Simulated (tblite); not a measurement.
C₄H₈FSSi₂: geometry relaxation (part 3 of 4)

C₄H₈FSSi₂, multiplicity 2; GFN2-xTB geometry optimisation, gas phase (tblite 0.8.0). It belongs to a series of runs on one base structure; here: H removed from Si.

Geometry of the input (Å):
```
C  -3.0303  0.0033  0.0620
C  -1.7183  -0.0633  0.0654
C  -0.6023  0.9390  -0.0680
C  0.0319  0.2797  1.1063
S  1.7539  0.5831  1.4486
Si 3.1197  -0.1682  -0.0055
Si -0.3847  -1.3322  0.2514
F  -0.6845  -2.5163  1.4038
H  -3.4912  0.9887  -0.0821
H  -3.6788  -0.8505  0.1980
H  -0.1322  0.7558  -1.0584
H  -0.9642  1.9766  0.0607
H  -0.5721  0.3408  2.0622
H  4.0337  0.9243  -0.3950
H  2.3725  -0.6400  -1.1657
H  3.9391  -1.2119  0.6399
```

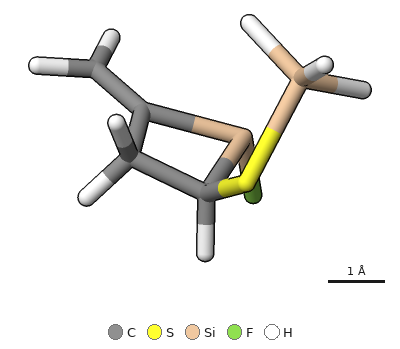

Fig. 1: The geometry at step 82 of the log (stick view, seen at a tilt).

Trajectory as extended XYZ, continued
```
16
Properties=species:S:1:pos:R:3:forces:R:3 step=64 energy=-654.49450
C    -2.5468   -0.2775   -0.7148   -0.0060  -0.0240   0.0120
C    -1.4813   -0.2060    0.0620   -0.0630  -0.0360  -0.0430
C    -0.7825    1.0322    0.5655    0.0290  -0.1170  -0.0470
C     0.3148    0.4220    1.4501    0.0860  -0.0320   0.0050
S     1.9915    1.0494    1.1401    0.0140  -0.0860  -0.0950
Si    2.7253   -0.2794   -0.3915   -0.0160   0.0610   0.0820
Si   -0.2442   -1.3645    0.9203    0.0730   0.0510  -0.0560
F    -0.9210   -2.0801    2.2287   -0.0630  -0.0150   0.0150
H    -3.0482    0.6091   -1.0711   -0.0210   0.0620   0.0220
H    -2.9876   -1.2101   -1.0186    0.0630  -0.0910  -0.0120
H    -0.3654    1.6243   -0.2503   -0.0190   0.0380   0.0260
H    -1.4728    1.6433    1.1453    0.0470   0.1270  -0.0180
H     0.1319    0.6082    2.5073    0.0460   0.0230   0.0470
H     3.9696    0.3612   -0.8161   -0.1120  -0.0110   0.0590
H     1.7505   -0.3473   -1.4783    0.0170   0.0000   0.0560
H     2.9587   -1.5757    0.2449   -0.0740   0.0510  -0.0540
16
Properties=species:S:1:pos:R:3:forces:R:3 step=67 energy=-654.50499
C    -2.5120   -0.2923   -0.7336   -0.0180   0.0150   0.0040
C    -1.4660   -0.2116    0.0685   -0.0590   0.0230  -0.0040
C    -0.7798    1.0299    0.5820    0.0090   0.0500   0.0080
C     0.3317    0.4292    1.4604   -0.0500  -0.0380   0.0380
S     2.0023    1.0511    1.1389   -0.0230   0.0510  -0.0380
Si    2.6847   -0.2733   -0.4019    0.0120  -0.0650  -0.0260
Si   -0.2292   -1.3598    0.9360    0.0670  -0.0350   0.0120
F    -0.9275   -2.0718    2.2404   -0.0200   0.0350  -0.0450
H    -3.0278    0.5922   -1.0799    0.0130  -0.0010   0.0060
H    -2.9170   -1.2307   -1.0710    0.0380  -0.0450   0.0320
H    -0.3842    1.6306   -0.2391    0.0620   0.0070   0.0310
H    -1.4571    1.6550    1.1695    0.0360  -0.0440  -0.0620
H     0.1624    0.6231    2.5197    0.0000   0.0040   0.0070
H     3.9432    0.3436   -0.8148   -0.0880  -0.0240   0.0300
H     1.7103   -0.3305   -1.4919    0.0360   0.0340   0.0710
H     2.8583   -1.5757    0.2403   -0.0140   0.0310  -0.0650
16
Properties=species:S:1:pos:R:3:forces:R:3 step=69 energy=-654.50765
C    -2.4967   -0.2966   -0.7425   -0.0100  -0.0160  -0.0090
C    -1.4599   -0.2149    0.0704    0.0490   0.0210   0.0210
C    -0.7794    1.0287    0.5880    0.0110   0.0180   0.0180
C     0.3323    0.4315    1.4694   -0.0040   0.0150   0.0060
S     2.0002    1.0557    1.1324   -0.0240   0.0610   0.0030
Si    2.6676   -0.2759   -0.4058   -0.0360  -0.0220  -0.0080
Si   -0.2154   -1.3582    0.9428   -0.0280  -0.0140  -0.0070
F    -0.9196   -2.0681    2.2451   -0.0200   0.0240  -0.0340
H    -3.0053    0.5905   -1.0936   -0.0110  -0.0310   0.0020
H    -2.8933   -1.2384   -1.0832    0.0230   0.0030   0.0290
H    -0.3855    1.6384   -0.2272    0.0700  -0.0200   0.0180
H    -1.4611    1.6477    1.1732   -0.0050  -0.0150  -0.0100
H     0.1717    0.6321    2.5290   -0.0210  -0.0070  -0.0110
H     3.9270    0.3279   -0.8170    0.0010   0.0100   0.0020
H     1.6922   -0.3138   -1.4904   -0.0100   0.0220   0.0060
H     2.8175   -1.5777    0.2329    0.0160  -0.0480  -0.0260
16
Properties=species:S:1:pos:R:3:forces:R:3 step=72 energy=-654.50985
C    -2.4880   -0.3001   -0.7447    0.0070  -0.0090   0.0100
C    -1.4531   -0.2145    0.0711    0.0190  -0.0070  -0.0450
C    -0.7764    1.0284    0.5937    0.0070  -0.0400  -0.0310
C     0.3332    0.4323    1.4751    0.0350   0.0060  -0.0110
S     1.9949    1.0670    1.1241    0.0120  -0.0140   0.0010
Si    2.6597   -0.2793   -0.4080   -0.0080   0.0480   0.0570
Si   -0.2113   -1.3593    0.9427    0.0050   0.0380  -0.0190
F    -0.9296   -2.0576    2.2404   -0.0400  -0.0150   0.0210
H    -2.9993    0.5851   -1.0962   -0.0160  -0.0290   0.0000
H    -2.8809   -1.2438   -1.0857    0.0310   0.0160   0.0310
H    -0.3716    1.6373   -0.2163    0.0280   0.0020  -0.0030
H    -1.4658    1.6407    1.1725   -0.0210   0.0480   0.0330
H     0.1768    0.6326    2.5344   -0.0250  -0.0060   0.0160
H     3.9203    0.3237   -0.8209   -0.0090  -0.0070   0.0080
H     1.6826   -0.3004   -1.4873   -0.0470   0.0010  -0.0460
H     2.8008   -1.5833    0.2288    0.0220  -0.0300  -0.0230
16
Properties=species:S:1:pos:R:3:forces:R:3 step=75 energy=-654.51202
C    -2.4860   -0.3040   -0.7414   -0.0370   0.0120  -0.0240
C    -1.4503   -0.2081    0.0700    0.0520  -0.0040  -0.0100
C    -0.7713    1.0315    0.5950    0.0030   0.0150  -0.0150
C     0.3365    0.4340    1.4779   -0.0320  -0.0080   0.0140
S     1.9949    1.0715    1.1263    0.0140  -0.0300   0.0280
Si    2.6494   -0.2786   -0.4030    0.0080   0.0040  -0.0290
Si   -0.2115   -1.3549    0.9394    0.0330  -0.0100   0.0150
F    -0.9455   -2.0499    2.2316   -0.0240  -0.0070   0.0080
H    -3.0163    0.5703   -1.0912    0.0040  -0.0090   0.0010
H    -2.8614   -1.2533   -1.0833    0.0010  -0.0160   0.0250
H    -0.3537    1.6303   -0.2156   -0.0050   0.0310  -0.0180
H    -1.4553    1.6551    1.1712   -0.0010   0.0090  -0.0110
H     0.1734    0.6305    2.5370   -0.0040  -0.0010   0.0190
H     3.9097    0.3256   -0.8127    0.0090   0.0010  -0.0020
H     1.6793   -0.2994   -1.4923   -0.0270   0.0110   0.0040
H     2.8003   -1.5918    0.2148    0.0040   0.0030  -0.0040
16
Properties=species:S:1:pos:R:3:forces:R:3 step=77 energy=-654.51274
C    -2.4854   -0.3043   -0.7412   -0.0030  -0.0140  -0.0140
C    -1.4477   -0.2067    0.0674    0.0630   0.0070   0.0150
C    -0.7700    1.0332    0.5928    0.0090   0.0300   0.0170
C     0.3342    0.4352    1.4812   -0.0030   0.0090   0.0070
S     1.9962    1.0674    1.1332    0.0010  -0.0250   0.0220
Si    2.6444   -0.2779   -0.4031   -0.0100  -0.0250  -0.0430
Si   -0.2081   -1.3527    0.9402   -0.0100  -0.0240   0.0190
F    -0.9438   -2.0508    2.2312   -0.0150   0.0030  -0.0120
H    -3.0181    0.5667   -1.0931   -0.0060   0.0110  -0.0010
H    -2.8553   -1.2563   -1.0796   -0.0220  -0.0300   0.0090
H    -0.3515    1.6324   -0.2174    0.0060   0.0180  -0.0090
H    -1.4530    1.6594    1.1682   -0.0070  -0.0070  -0.0220
H     0.1703    0.6319    2.5407   -0.0110   0.0030  -0.0070
H     3.9062    0.3224   -0.8111    0.0210   0.0150  -0.0090
H     1.6753   -0.2972   -1.4958   -0.0080   0.0170   0.0360
H     2.7985   -1.5937    0.2100   -0.0030   0.0130  -0.0080
16
Properties=species:S:1:pos:R:3:forces:R:3 step=80 energy=-654.51451
C    -2.4868   -0.3057   -0.7336    0.0450  -0.0350   0.0270
C    -1.4334   -0.2032    0.0550   -0.0180   0.0030   0.0020
C    -0.7591    1.0362    0.5836    0.0160   0.0050   0.0100
C     0.3308    0.4334    1.4864    0.0470   0.0170  -0.0130
S     1.9980    1.0564    1.1488    0.0330  -0.0250   0.0060
Si    2.6409   -0.2759   -0.4053    0.0060  -0.0020   0.0140
Si   -0.2034   -1.3554    0.9370   -0.0400   0.0170   0.0100
F    -0.9649   -2.0492    2.2160   -0.0090   0.0000  -0.0140
H    -3.0341    0.5595   -1.0783    0.0130  -0.0070   0.0020
H    -2.8522   -1.2648   -1.0564   -0.0450  -0.0160  -0.0250
H    -0.3288    1.6319   -0.2244    0.0080  -0.0040   0.0190
H    -1.4486    1.6670    1.1456   -0.0010  -0.0060  -0.0040
H     0.1631    0.6283    2.5459   -0.0340   0.0170  -0.0280
H     3.9036    0.3275   -0.8111   -0.0050   0.0080  -0.0070
H     1.6662   -0.2850   -1.4923   -0.0060   0.0110   0.0290
H     2.8011   -1.5924    0.2065   -0.0100   0.0170  -0.0280
16
Properties=species:S:1:pos:R:3:forces:R:3 step=82 energy=-654.51544
C    -2.4825   -0.3095   -0.7313    0.0020  -0.0080   0.0180
C    -1.4241   -0.2026    0.0501   -0.0580  -0.0040  -0.0040
C    -0.7528    1.0377    0.5810    0.0090  -0.0170  -0.0210
C     0.3337    0.4337    1.4871    0.0010  -0.0040  -0.0050
S     2.0015    1.0523    1.1539    0.0470  -0.0070   0.0210
Si    2.6382   -0.2746   -0.4066    0.0230   0.0290   0.0200
Si   -0.2033   -1.3571    0.9385   -0.0010   0.0380   0.0000
F    -0.9783   -2.0488    2.2095   -0.0130  -0.0030   0.0030
H    -3.0359    0.5552   -1.0713    0.0350  -0.0360   0.0020
H    -2.8517   -1.2699   -1.0493   -0.0180   0.0130  -0.0170
H    -0.3179    1.6333   -0.2248   -0.0010  -0.0040   0.0180
H    -1.4482    1.6677    1.1378    0.0260  -0.0140  -0.0020
H     0.1595    0.6286    2.5449   -0.0180   0.0230  -0.0090
H     3.9012    0.3301   -0.8120   -0.0170  -0.0010  -0.0100
H     1.6572   -0.2762   -1.4863   -0.0130   0.0080   0.0050
H     2.7956   -1.5909    0.2024   -0.0020  -0.0130  -0.0210
16
Properties=species:S:1:pos:R:3:forces:R:3 step=85 energy=-654.51678
C    -2.4736   -0.3182   -0.7311   -0.0260   0.0110  -0.0160
C    -1.4142   -0.2021    0.0462   -0.0200  -0.0120   0.0250
C    -0.7454    1.0408    0.5769    0.0000  -0.0140  -0.0090
C     0.3364    0.4388    1.4910   -0.0210  -0.0140   0.0060
S     2.0125    1.0435    1.1690   -0.0130   0.0060   0.0330
Si    2.6278   -0.2722   -0.4074   -0.0010   0.0050   0.0010
Si   -0.2008   -1.3520    0.9456    0.0220  -0.0110   0.0070
F    -0.9840   -2.0519    2.2072   -0.0120   0.0070   0.0080
H    -3.0253    0.5438   -1.0763   -0.0010   0.0070  -0.0160
H    -2.8474   -1.2786   -1.0448    0.0140   0.0090   0.0030
H    -0.3086    1.6426   -0.2221    0.0070  -0.0180  -0.0180
H    -1.4457    1.6673    1.1313    0.0220  -0.0110   0.0050
H     0.1508    0.6388    2.5459    0.0110   0.0240  -0.0020
H     3.8915    0.3271   -0.8115    0.0120   0.0160  -0.0300
H     1.6368   -0.2619   -1.4788    0.0020   0.0190   0.0110
H     2.7818   -1.5968    0.1825    0.0030  -0.0250  -0.0060
16
Properties=species:S:1:pos:R:3:forces:R:3 step=87 energy=-654.51733
C    -2.4762   -0.3195   -0.7286    0.0100   0.0020  -0.0090
C    -1.4147   -0.2018    0.0458    0.0150  -0.0150   0.0170
C    -0.7421    1.0406    0.5725   -0.0010  -0.0070   0.0150
C     0.3347    0.4389    1.4926    0.0200   0.0030  -0.0010
S     2.0158    1.0381    1.1786   -0.0290  -0.0050   0.0120
Si    2.6275   -0.2712   -0.4061   -0.0040  -0.0100   0.0120
Si   -0.2000   -1.3503    0.9459   -0.0040  -0.0380   0.0160
F    -0.9871   -2.0527    2.2043   -0.0050   0.0080   0.0050
H    -3.0273    0.5404   -1.0765   -0.0210   0.0360  -0.0230
H    -2.8481   -1.2806   -1.0396   -0.0020  -0.0100   0.0000
H    -0.3023    1.6420   -0.2248    0.0080  -0.0290  -0.0310
H    -1.4412    1.6683    1.1254   -0.0020   0.0140   0.0160
H     0.1468    0.6437    2.5462    0.0010   0.0130  -0.0040
H     3.8896    0.3304   -0.8131    0.0080   0.0140  -0.0250
H     1.6335   -0.2569   -1.4751    0.0060   0.0220   0.0160
H     2.7836   -1.6006    0.1759    0.0000   0.0020  -0.0140
16
Properties=species:S:1:pos:R:3:forces:R:3 step=90 energy=-654.51836
C    -2.4799   -0.3210   -0.7229    0.0200   0.0080   0.0040
C    -1.4139   -0.2046    0.0461    0.0190   0.0070  -0.0210
C    -0.7347    1.0375    0.5652    0.0050  -0.0060   0.0100
C     0.3350    0.4360    1.4929    0.0110   0.0030   0.0060
S     2.0195    1.0286    1.1955    0.0080  -0.0020  -0.0170
Si    2.6319   -0.2670   -0.4024    0.0120   0.0170   0.0100
Si   -0.1998   -1.3547    0.9464   -0.0290  -0.0140   0.0150
F    -1.0064   -2.0507    2.1956    0.0030  -0.0030   0.0230
H    -3.0341    0.5391   -1.0691    0.0040   0.0010  -0.0110
H    -2.8514   -1.2842   -1.0286   -0.0170   0.0020  -0.0070
H    -0.2871    1.6292   -0.2360   -0.0150  -0.0340  -0.0140
H    -1.4296    1.6728    1.1149   -0.0010   0.0220  -0.0090
H     0.1378    0.6504    2.5425    0.0020  -0.0190   0.0170
H     3.8890    0.3424   -0.8219   -0.0300  -0.0100   0.0070
H     1.6295   -0.2428   -1.4627   -0.0020   0.0170   0.0020
H     2.7867   -1.6019    0.1681    0.0090   0.0120  -0.0160
16
Properties=species:S:1:pos:R:3:forces:R:3 step=93 energy=-654.51920
C    -2.4718   -0.3245   -0.7247   -0.0150   0.0070  -0.0080
C    -1.4067   -0.2087    0.0456   -0.0200   0.0070   0.0040
C    -0.7299    1.0350    0.5642    0.0060   0.0010  -0.0090
C     0.3371    0.4365    1.4969   -0.0270  -0.0230   0.0140
S     2.0231    1.0249    1.2066    0.0130   0.0120  -0.0010
Si    2.6264   -0.2611   -0.4002   -0.0160  -0.0020  -0.0260
Si   -0.1992   -1.3587    0.9546   -0.0110   0.0310   0.0050
F    -1.0162   -2.0494    2.1987   -0.0040  -0.0100   0.0420
H    -3.0229    0.5372   -1.0747    0.0180  -0.0200   0.0010
H    -2.8504   -1.2871   -1.0266    0.0120   0.0250  -0.0050
H    -0.2827    1.6193   -0.2429    0.0010  -0.0120   0.0080
H    -1.4239    1.6760    1.1112    0.0170  -0.0140  -0.0440
H     0.1326    0.6551    2.5447    0.0180  -0.0270   0.0100
H     3.8815    0.3405   -0.8297    0.0030   0.0150   0.0090
H     1.6180   -0.2238   -1.4541   -0.0070   0.0140  -0.0030
H     2.7775   -1.6021    0.1540    0.0130  -0.0030   0.0010
16
Properties=species:S:1:pos:R:3:forces:R:3 step=95 energy=-654.51994
C    -2.4658   -0.3262   -0.7279    0.0010  -0.0080   0.0000
C    -1.4025   -0.2106    0.0453   -0.0430  -0.0150   0.0250
C    -0.7252    1.0327    0.5632   -0.0020  -0.0020  -0.0080
C     0.3366    0.4360    1.5033    0.0020  -0.0110  -0.0050
S     2.0262    1.0218    1.2157   -0.0120  -0.0080   0.0040
Si    2.6196   -0.2574   -0.3994   -0.0290  -0.0270  -0.0310
Si   -0.2013   -1.3595    0.9637   -0.0060   0.0190   0.0110
F    -1.0189   -2.0497    2.2082   -0.0030  -0.0010   0.0320
H    -3.0128    0.5340   -1.0849    0.0090   0.0130   0.0000
H    -2.8482   -1.2878   -1.0269    0.0200   0.0070  -0.0060
H    -0.2782    1.6111   -0.2473    0.0340   0.0080   0.0120
H    -1.4197    1.6769    1.1043    0.0010  -0.0020  -0.0310
H     0.1323    0.6588    2.5507    0.0030  -0.0250  -0.0100
H     3.8729    0.3388   -0.8359    0.0320   0.0330   0.0090
H     1.6070   -0.2047   -1.4483   -0.0150   0.0060  -0.0070
H     2.7703   -1.6052    0.1397    0.0070   0.0120   0.0040
16
Properties=species:S:1:pos:R:3:forces:R:3 step=98 energy=-654.52137
C    -2.4595   -0.3282   -0.7321    0.0360  -0.0080   0.0260
C    -1.4019   -0.2132    0.0495   -0.0340  -0.0170   0.0150
C    -0.7162    1.0285    0.5593   -0.0040  -0.0140   0.0010
C     0.3355    0.4324    1.5120    0.0260   0.0200  -0.0300
S     2.0306    1.0094    1.2295   -0.0200  -0.0340   0.0020
Si    2.6108   -0.2552   -0.4039    0.0130   0.0290  -0.0020
Si   -0.2109   -1.3599    0.9820   -0.0030  -0.0580   0.0230
F    -1.0257   -2.0511    2.2298    0.0090   0.0280  -0.0040
H    -3.0023    0.5298   -1.0988    0.0130   0.0370  -0.0090
H    -2.8400   -1.2899   -1.0288   -0.0080  -0.0300  -0.0080
H    -0.2605    1.5944   -0.2546    0.0430   0.0150   0.0100
H    -1.4096    1.6822    1.0871   -0.0210   0.0390   0.0070
H     0.1305    0.6625    2.5574   -0.0180  -0.0130  -0.0140
H     3.8619    0.3492   -0.8437   -0.0050   0.0030   0.0210
H     1.5864   -0.1714   -1.4373   -0.0250  -0.0190  -0.0320
H     2.7633   -1.6104    0.1164    0.0000   0.0220  -0.0060
16
Properties=species:S:1:pos:R:3:forces:R:3 step=100 energy=-654.52270
C    -2.4511   -0.3326   -0.7353    0.0120   0.0100   0.0160
C    -1.4024   -0.2186    0.0581   -0.0010   0.0130   0.0050
C    -0.7096    1.0248    0.5563    0.0060  -0.0020   0.0030
C     0.3357    0.4301    1.5168   -0.0180  -0.0080  -0.0060
S     2.0338    0.9948    1.2429    0.0020  -0.0130   0.0080
Si    2.6014   -0.2500   -0.4107    0.0300   0.0700   0.0060
Si   -0.2189   -1.3638    1.0010    0.0020  -0.0630   0.0000
F    -1.0357   -2.0489    2.2504    0.0090   0.0330  -0.0030
H    -2.9849    0.5285   -1.1106    0.0220   0.0010  -0.0110
H    -2.8314   -1.2948   -1.0316   -0.0220  -0.0140  -0.0010
H    -0.2427    1.5768   -0.2618    0.0170   0.0020   0.0120
H    -1.3982    1.6942    1.0723   -0.0030   0.0080   0.0020
H     0.1226    0.6618    2.5600   -0.0030   0.0080  -0.0030
H     3.8529    0.3594   -0.8477   -0.0350  -0.0120   0.0200
H     1.5642   -0.1426   -1.4292   -0.0100  -0.0350  -0.0390
H     2.7567   -1.6100    0.0928   -0.0070   0.0030  -0.0080
```

Run time: the GFN2-xTB geometry optimisation behind this (16 atoms in its input) took 2 s of wall time on one thread of Arm Neoverse N1, with a peak memory of 0.18 GiB. The host was shared with other jobs, which can slow a run.
